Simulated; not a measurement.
Run report: C2H5GeN (charge +1), single-point calculation

C2H5GeN, charge +1, multiplicity 2, computed with B3LYP/def2-SVP, UKS.

The geometry was optimised with B3LYP/def2-SVP.

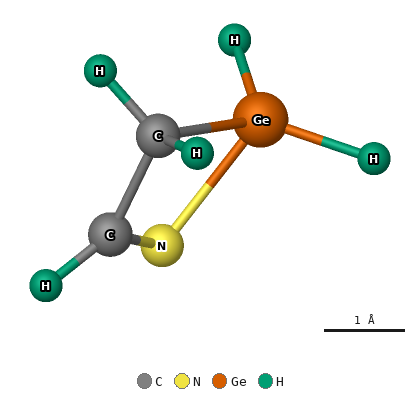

*The input geometry (ball-and-stick view, seen at a tilt). Sticks mark near contacts.*

Bond lengths as drawn: C–C 1.52 Å, C–Ge 2.03 Å, C–H 1.10 Å, C–N 1.26 Å, Ge–H 1.53 Å and Ge–N 2.02 Å.

**Input**
```yaml
crystal:
  periodic: [false, false, false]
  atoms:
    - {symbol: C, position_ang: [-0.250625, -0.602616, -1.146900]}
    - {symbol: "N", position_ang: [0.938035, -0.184802, -1.075805]}
    - {symbol: Ge, position_ang: [0.902491, 0.632473, 0.774709]}
    - {symbol: C, position_ang: [-0.854230, -0.199065, 0.191241]}
    - {symbol: H, position_ang: [-0.716916, -1.133035, -1.992547]}
    - {symbol: H, position_ang: [1.067573, 2.145678, 0.664341]}
    - {symbol: H, position_ang: [1.818123, -0.165108, 1.699292]}
    - {symbol: H, position_ang: [-1.668966, 0.533815, 0.074332]}
    - {symbol: H, position_ang: [-1.147084, -1.073739, 0.794337]}
basis:
  gaussian:
    orbitals: def2-SVP
total_charge: 1
magnetization:
  spin_polarized: true
  initial_magnetization: 1
hamiltonian:
  xc: {name: B3LYP}
```

Run on 1 thread of Arm Neoverse V1, 24 GiB of memory available, shared host.

Launch command:
```bash
dft run job.yaml --threads 1 --pin off --max-ram 3480MiB --events-out events.jsonl --progress --plain --runs-dir runs
```

**The program's output**
```
Functional definition: B3LYP
  name "B3LYP"
  parameter a0 = 0.2
  parameter ax = 0.72
  parameter ac = 0.81
  exchange = (1 - a0 - ax)*slater_x + ax*b88_x + a0*exact_x
  correlation = (1 - ac)*vwn_rpa_c + ac*lyp_c
1010 factors; integrals over basis functions are off by at most 1.4e-3 eV
mean field evaluation 1: about -60118.4565 eV, gradient 6.4e1 eV
mean field evaluation 2: about -59930.0931 eV, gradient 1.5e2 eV
mean field evaluation 4: about -60142.2980 eV, gradient 2.4e1 eV
mean field evaluation 8: about -60145.2170 eV, gradient 2.1e-1 eV
mean field evaluation 16: about -60145.3030 eV, gradient 3.3e-3 eV
mean field -60145.30295183 eV, -2210.2991155292 hartree, gradient 8.6e-5 eV, S^2 0.757631; 0 other end points of the search recorded, 0 dependent functions left out
reference -60145.30318360 eV, -2210.2991240467 hartree; 28, 27 occupied and 71, 72 virtual orbitals, 1010 factors
Total energy: -60145.30318360 eV, -2210.2991240467 hartree
```

**Results in brief**

- outcome: converged
- total energy: −2210.299124 hartree
- basis functions: 99
- ⟨S²⟩: 0.758
- SCF solution under orbital rotations: stable
- wall time: 6.6 s
- peak memory: 0.27 GiB
